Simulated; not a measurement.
**B2Se: one candidate structure**

Where does B2Se go from the start given, 2H molybdenite type (P6_3/mmc, No. 194)?

Computed with an electronic-structure code (DFT PBE, scalar-relativistic, plane waves, PAW, unless a step's input says otherwise).

### Step 1. Starting point

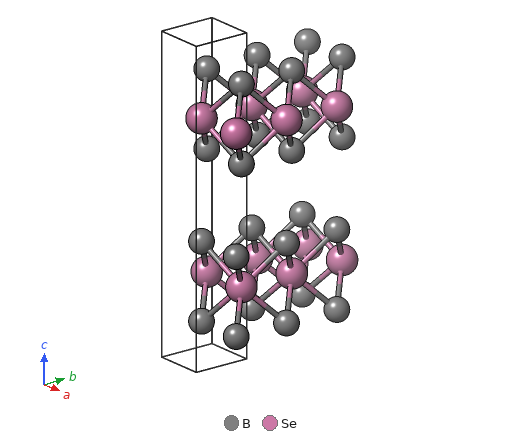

The starting structure, seen slightly off an axis (boron grey, selenium pink). 2×3×1 cells are drawn.

Coordinates:

```cif
data_structure
_symmetry_space_group_name_H-M 'P6_3/mmc'
_symmetry_Int_Tables_number 194
_cell_length_a 2.7932
_cell_length_b 2.7932
_cell_length_c 10.8645
_cell_angle_alpha 90.000
_cell_angle_beta 90.000
_cell_angle_gamma 120.000
_cell_volume 73.41
loop_
_atom_site_label
_atom_site_type_symbol
_atom_site_symmetry_multiplicity
_atom_site_Wyckoff_symbol
_atom_site_fract_x
_atom_site_fract_y
_atom_site_fract_z
_atom_site_occupancy
B1 B 4 f 0.33333 0.66667 0.62750 1
Se1 Se 2 c 0.33333 0.66667 0.25000 1
```

This is candidate A: 2H molybdenite type (P6_3/mmc, No. 194).

### Step 2. Probe: one point at the start (candidate A)

The input, input.yaml:

```yaml
crystal:
  lattice:
    - [2.7932329401, 0.0, 0.0]
    - [-1.39661647, 2.4190106848, 0.0]
    - [0.0, 0.0, 10.8645307173]
  atoms:
    - { symbol: B, position: [0.3333333333, 0.6666666667, 0.6275] }
    - { symbol: B, position: [0.6666666667, 0.3333333333, 0.1275] }
    - { symbol: B, position: [0.3333333333, 0.6666666667, 0.8725] }
    - { symbol: B, position: [0.6666666667, 0.3333333333, 0.3725] }
    - { symbol: Se, position: [0.3333333333, 0.6666666667, 0.25] }
    - { symbol: Se, position: [0.6666666667, 0.3333333333, 0.75] }
basis:
  ecutwfc: 420
kpoints:
  mp_grid: { grid: [6, 6, 2] }
hamiltonian:
  xc: pbe
scf:
  occupations: { method: gaussian, width: 0.1 }
  lower_state_search: "off"
output:
  forces: true
  stress: true
  eigenvalues: true
```

The run is started by

```bash
> dft run input.yaml --threads 1 --pin off --max-ram 2560MiB --backend cpu --events-out ev --progress --plain --runs-dir out
```

The program printed (excerpt; [...] marks lines left out):

```text
[...]
SCF converged after 7 iterations
Free energy (F): -11546.616368 eV
[...]
E sigma→0 (E₀):  -11546.598113 eV
Entropy (-TS):   -0.036511 eV (-6.085 meV/atom)
Fermi energy:    10.473161 eV
[...]
--- Forces (eV/Å), atoms counted from 1 ---
  atom   1  B      0.00000000    -0.00000000    -1.75323306
  atom   2  B     -0.00000000     0.00000000    -1.75323306
  atom   3  B      0.00000000    -0.00000000     1.75323306
  atom   4  B     -0.00000000     0.00000000     1.75323306
  atom   5  Se     0.00000000    -0.00000000     0.00000000
  atom   6  Se    -0.00000000     0.00000000     0.00000000
[...]
--- Stress (GPa, compression-positive) ---
       42.916390      -0.000000       0.000000
        0.000000      42.916390       0.000000
        0.000000       0.000000       3.705620
  P = ⅓ Tr σ = 29.8461 GPa (298.461 kbar)
--- Band table (eV; the first three rows and the last of 14) ---
[...]
```

Wall time 1.9 s (1 thread of Arm Neoverse V2, shared host); peak memory 0.32 GiB.

The probe gives pressure 29.8 GPa, largest force 1.75 eV/Å, gap on this mesh none (metal). Stress or forces are large, so a loose relaxation on a coarse mesh comes first.

(Continued in part 2 of 4.)
